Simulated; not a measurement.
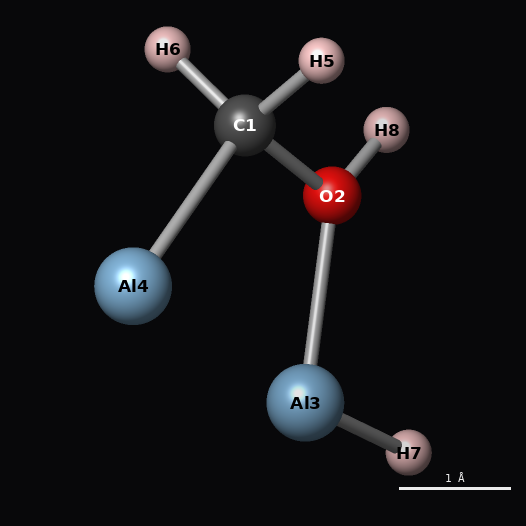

Numbered structure. The computed structure is the end point of a PBE0-D4/def2-TZVP optimisation. No frequency run is at hand to confirm it as a minimum.

Estimate the angles O2–C1–Al4, O2–C1–H5, Al4–C1–H5, H5–C1–H6, C1–O2–Al3, C1–O2–H8, Al3–O2–H8, O2–Al3–H7.

| angle | degrees |
| --- | --- |
| O2–C1–Al4 | 111.1 |
| O2–C1–H5 | 107.1 |
| Al4–C1–H5 | 111.5 |
| H5–C1–H6 | 108.2 |
| C1–O2–Al3 | 107.8 |
| C1–O2–H8 | 116.3 |
| Al3–O2–H8 | 136.0 |
| O2–Al3–H7 | 98.5 |

The PBE0-D4/def2-TZVP run behind this (8 atoms in its input) needed 30 s (wall time) on 2 threads of Arm Neoverse V2. The host was shared with other jobs. The program was a development build.
